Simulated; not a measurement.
## Electronic structure of CKLiO2 in real space

The calculation's input:

```
crystal:
  periodic: [false, false, false]
  atoms:
    - {symbol: C, position_ang: [0.120851, 0.142039, -0.536491]}
    - {symbol: K, position_ang: [1.981684, -1.908516, -1.265990]}
    - {symbol: Li, position_ang: [0.295839, 1.162637, 1.073448]}
    - {symbol: O, position_ang: [-0.031139, -0.495967, -1.591327]}
    - {symbol: O, position_ang: [1.157918, -0.123628, 0.270964]}
basis:
  gaussian:
    orbitals: def2-TZVPD
hamiltonian:
  xc: {name: PBE0}
output: {forces: true, orbitals: {seedname: orbitals}}
```

Run with:

```sh
dft run input.yaml --threads 1 --pin off --max-ram 2610MiB --events-out events.jsonl --progress --plain --runs-dir runs
```

Geometry: PBE0-D3(BJ)/def2-SVP.

Method: isolated molecule in a Gaussian basis; Kohn-Sham density functional theory, functional PBE0.

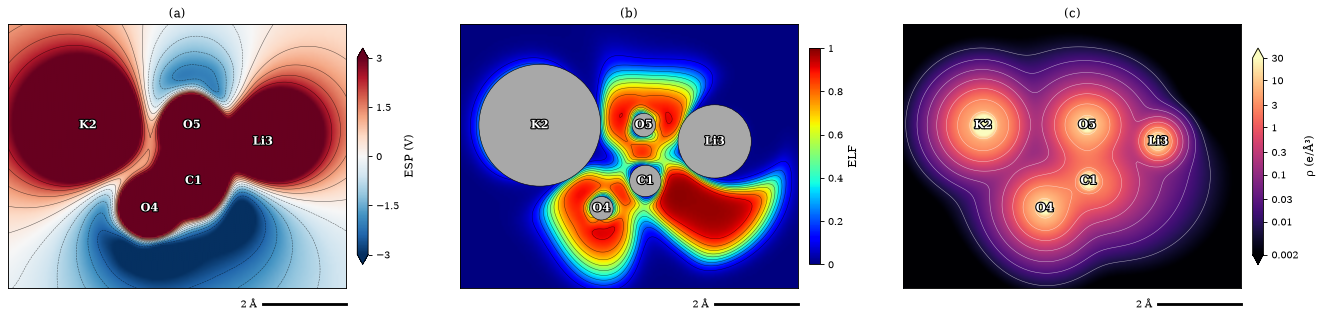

Figure 1. (a) electrostatic potential; (b) ELF; (c) electron density on the molecular plane. Grey discs cover the atomic cores in the ELF map.

### Describe what can be read from this map.

The section cuts through C, K, Li and O sites.
C–O (1.24 Å): ρ at the midpoint is about 3.1 e/Å³; the ELF peaks at about 0.85 between the atoms (a polar covalent bond).
Li–O (1.74 Å): ρ at the midpoint is about 0.62 e/Å³; the ELF peaks at about 0.85 in the valence shell of O, 0.6 Å from its nucleus, and falls to about 0.15 next to Li: an ionic contact with no shared pair.
C–Li (1.91 Å): the density is about 0.44 e/Å³ at the midpoint; the ELF peaks at about 0.70 in the valence shell of C, 0.6 Å from its nucleus, and is about 0.40 at the midpoint.
K–O (2.48 Å): the density is about 0.21 e/Å³ at the midpoint; the ELF is about 0.05 at the midpoint; a closed-shell, largely ionic contact.
C–K (2.86 Å): ρ is about 0.14 e/Å³ halfway; the ELF is about 0.05 at the midpoint.
In this plane, outside the dense part of the molecule, the potential is most negative (−3.8 V) near O4.

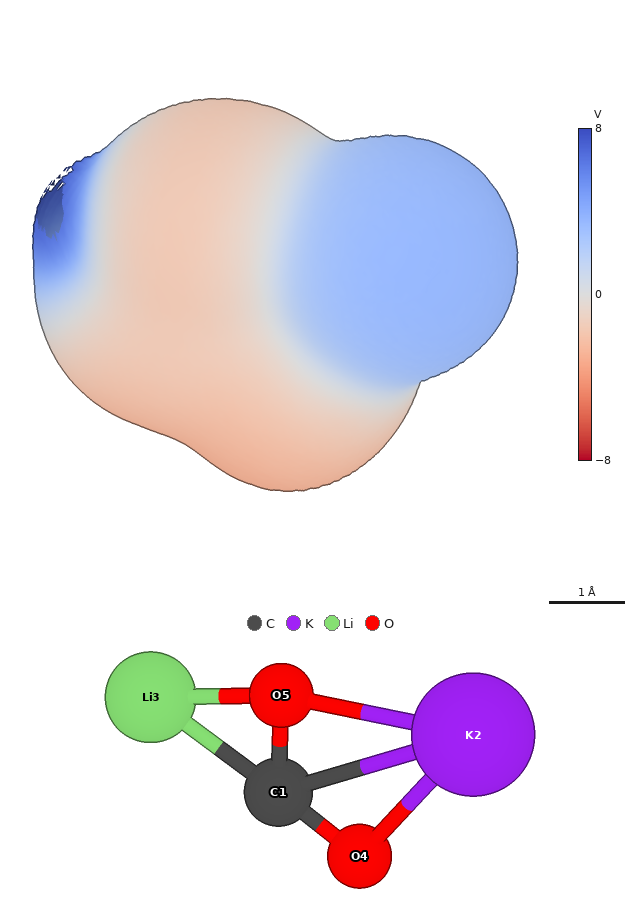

Figure 2. The molecular electrostatic potential painted on the density surface at 0.002 e/bohr³, seen at a tilt; red is negative and blue positive. The bare structure is drawn below in the same view.

### Describe the electrostatic potential map.

The most negative region (about −3.1 V, or −71 kcal/mol for a unit charge) lies over C1 and O4, the most positive (about +6.9 V, or +159 kcal/mol for a unit charge) over Li3.

### What dipole moment does the calculation give?

Its dipole moment is 6.52 D.

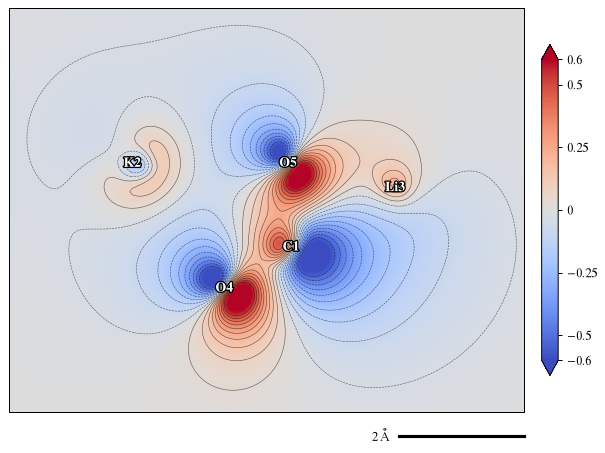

Figure 3. The HOMO on the molecular plane (values in Å⁻³ᐟ²; the overall sign is arbitrary).

### Where does this orbital lie, and at what energy?

It lies mainly on C1 (about 40 %), O4 (about 20 %), O5 (about 15 %) and Li3 (about 15 %); it is symmetric in the molecular plane (an in-plane orbital: σ, lone-pair or in-plane π type). Its energy is −3.53 eV.

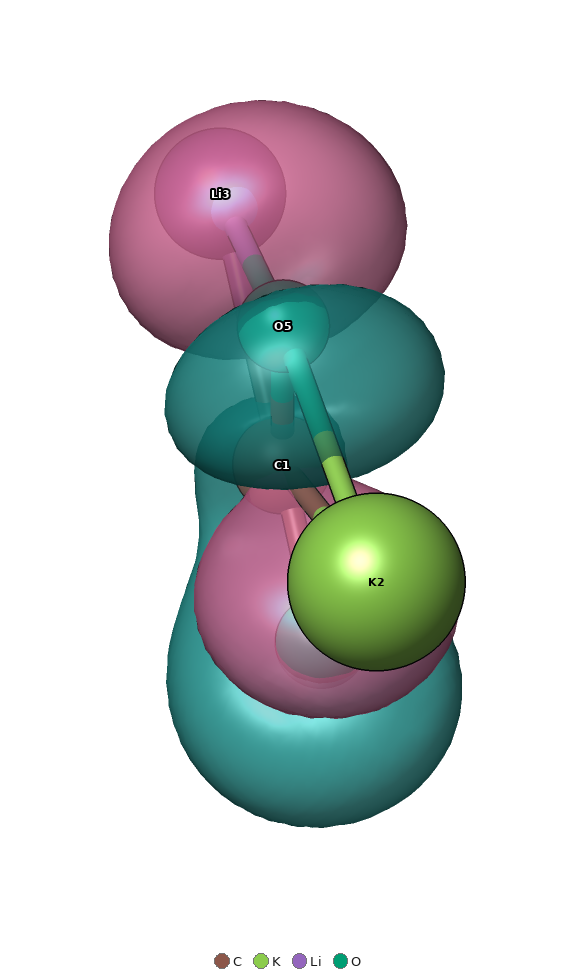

Figure 4. The HOMO−1 at ±0.1 Å⁻³ᐟ² (teal and pink are the two phases), seen at an oblique angle.

### What is the character of this orbital?

It lies mainly on O5 (about 45 %), O4 (about 40 %) and C1 (about 10 %); it is symmetric in the molecular plane (an in-plane orbital: σ, lone-pair or in-plane π type); largely a combination of lone pairs on O5 and O4. Its energy is −6.39 eV.

Timing: the run behind this (5 atoms in its input) took 8.7 s (wall time) on one thread of Arm Neoverse V1. The host was shared with other jobs. The program was a development build.
